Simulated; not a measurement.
## Two runs on Si2NH7S

System: Si2NH7S.
Method of the first run: RKS wB97M-V/def2-SVP.

The geometry comes from this level: PBE0-D4/def2-TZVP. Text and figures count atoms from 1; the logs count them from 0 in places.

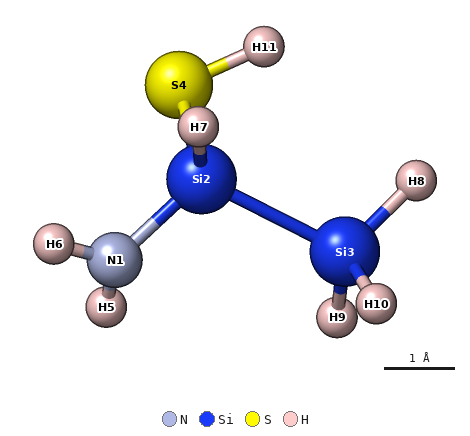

**Figure 1.** The structure (ball-and-stick view, seen at a tilt; atoms are numbered from 1 in the order of the input). Bond lengths as drawn: H–N 1.01 Å, H–S 1.34 Å, H–Si 1.49 Å, N–Si 1.71 Å, Si–Si 2.34 Å and S–Si 2.16 Å.

Input file, the first run:
```yaml
crystal:
  periodic: [false, false, false]
  atoms:
    - {symbol: N, position_ang: [-0.645821, 1.716357, -0.592863]}
    - {symbol: Si, position_ang: [-0.154770, 0.079978, -0.710285]}
    - {symbol: Si, position_ang: [1.134841, -0.518160, 1.147689]}
    - {symbol: S, position_ang: [-1.870682, -1.232886, -0.763396]}
    - {symbol: H, position_ang: [-1.123828, 2.052292, 0.227575]}
    - {symbol: H, position_ang: [-0.933183, 2.218085, -1.417570]}
    - {symbol: H, position_ang: [0.603960, -0.035958, -1.984244]}
    - {symbol: H, position_ang: [1.324066, -1.994985, 1.170617]}
    - {symbol: H, position_ang: [0.418818, -0.117384, 2.390138]}
    - {symbol: H, position_ang: [2.472211, 0.134803, 1.133595]}
    - {symbol: H, position_ang: [-1.160212, -2.359241, -0.580757]}
basis:
  gaussian: {orbitals: def2-SVP}
hamiltonian: {xc: {name: wB97M-V}}
output: {orbitals: {seedname: orbitals}}
```

Hardware: 4 threads of Intel Xeon @ 2.90GHz, 15 GiB of memory available, shared host.

Output (the first run):
```
Functional definition: wB97M-V
  parameter omega = 0.3/bohr
  parameter cx = 0.15
  parameter cx01 = 1.007
  parameter cx10 = 0.259
  parameter css00 = 0.443
  parameter css04 = -1.437
  parameter css10 = -4.535
  parameter css20 = -3.390
  parameter css43 = 4.278
  parameter cos00 = 1.000
  parameter cos10 = 1.358
  parameter cos20 = 2.924
  parameter cos21 = -8.812
  parameter cos60 = -1.390
  parameter cos61 = 9.142
  parameter b = 6.0
  parameter c = 0.01
  gx(w, u) = 1 - cx + cx01*u + cx10*w
  gss(w, u) = css00 + css04*u^4 + css10*w + css20*w^2 + css43*w^4*u^3
  gos(w, u) = cos00 + cos10*w + (cos20 + cos21*u)*w^2 + (cos60 + cos61*u)*w^6
  exchange = spin_sum(e_x_unif_sr(omega)*gx(b97_w, b97_u_x)) + cx*exact_x_sr(omega) + exact_x_lr(omega)
  correlation = spin_sum(e_c_pw_mod_same_spin*gss(b97_w, b97_u_same))
      + integral(e_c_pw_mod_opposite_spin*gos(b97_w_opposite, b97_u_opposite)) + vv10(b, c)
1001 factors; integrals over basis functions are off by at most 1.2e-3 eV
365 factors; integrals over basis functions are off by at most 9.3e-6 eV
mean field evaluation 1: about -28179.9711 eV, gradient 4.1e1 eV
mean field evaluation 2: about -28180.3539 eV, gradient 4.0e1 eV
mean field evaluation 4: about -28183.5562 eV, gradient 8.9e-1 eV
mean field evaluation 8: about -28183.6094 eV, gradient 3.0e-2 eV
mean field evaluation 16: about -28183.6094 eV, gradient 3.2e-5 eV
mean field -28183.60940713 eV, -1035.7285421755 hartree, gradient 3.2e-5 eV, S^2 0.000000; 0 other end points of the search recorded, 0 dependent functions left out
reference -28183.60945275 eV, -1035.7285438520 hartree; 29, 29 occupied and 74, 74 virtual orbitals, 1001 factors
Total energy: -28183.60945275 eV, -1035.7285438520 hartree
```

For the second run the input was changed thus:
```diff
-  gaussian: {orbitals: def2-SVP}
+  gaussian: {orbitals: "def2-QZVPP.json"}
```

How does the second run compare with the first run?

The total energy of the second run is 285.0 kcal/mol lower, which measures the change of settings and not a stability. The HOMO goes from −8.95 to −9.17 eV. The LUMO goes from 1.93 to 1.10 eV. The basis functions go from 103 to 477. On the same kind of shared host the second run took about 3.9 times as long.

Output (the second run):
```
Functional definition: wB97M-V
  parameter omega = 0.3/bohr
  parameter cx = 0.15
  parameter cx01 = 1.007
  parameter cx10 = 0.259
  parameter css00 = 0.443
  parameter css04 = -1.437
  parameter css10 = -4.535
  parameter css20 = -3.390
  parameter css43 = 4.278
  parameter cos00 = 1.000
  parameter cos10 = 1.358
  parameter cos20 = 2.924
  parameter cos21 = -8.812
  parameter cos60 = -1.390
  parameter cos61 = 9.142
  parameter b = 6.0
  parameter c = 0.01
  gx(w, u) = 1 - cx + cx01*u + cx10*w
  gss(w, u) = css00 + css04*u^4 + css10*w + css20*w^2 + css43*w^4*u^3
  gos(w, u) = cos00 + cos10*w + (cos20 + cos21*u)*w^2 + (cos60 + cos61*u)*w^6
  exchange = spin_sum(e_x_unif_sr(omega)*gx(b97_w, b97_u_x)) + cx*exact_x_sr(omega) + exact_x_lr(omega)
  correlation = spin_sum(e_c_pw_mod_same_spin*gss(b97_w, b97_u_same))
      + integral(e_c_pw_mod_opposite_spin*gos(b97_w_opposite, b97_u_opposite)) + vv10(b, c)
1683 factors; their error is unknown
405 factors; integrals over basis functions are off by at most 9.9e-6 eV
mean field evaluation 1: about -28191.0855 eV, gradient 5.1e1 eV
mean field evaluation 2: about -28191.0674 eV, gradient 5.0e1 eV
mean field evaluation 4: about -28195.9492 eV, gradient 1.4e0 eV
mean field evaluation 8: about -28195.9688 eV, gradient 1.7e-1 eV
mean field evaluation 16: about -28195.9688 eV, gradient 5.8e-5 eV
mean field -28195.96884377 eV, -1036.1827430944 hartree, gradient 5.8e-5 eV, S^2 0.000000; 0 other end points of the search recorded, 0 dependent functions left out
reference -28195.96891349 eV, -1036.1827456565 hartree; 29, 29 occupied and 448, 448 virtual orbitals, 1683 factors
Total energy: -28195.96891349 eV, -1036.1827456565 hartree
```

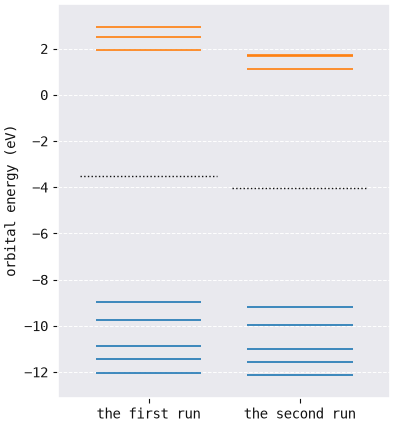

**Figure 2.** The five highest filled and three lowest empty orbital energies of the two runs; the dotted lines part filled from empty levels. The HOMO–LUMO gap is 10.88 eV in the first run and 10.27 eV in the second run.

The two runs side by side:

```tsv
quantity	the first run	the second run
outcome	converged	converged
total energy (hartree)	−1035.728544	−1036.182746
HOMO (eV)	−8.95	−9.17
LUMO (eV)	1.93	1.10
basis functions	103	477
wall time (shared host)	4.4 s	17 s
```
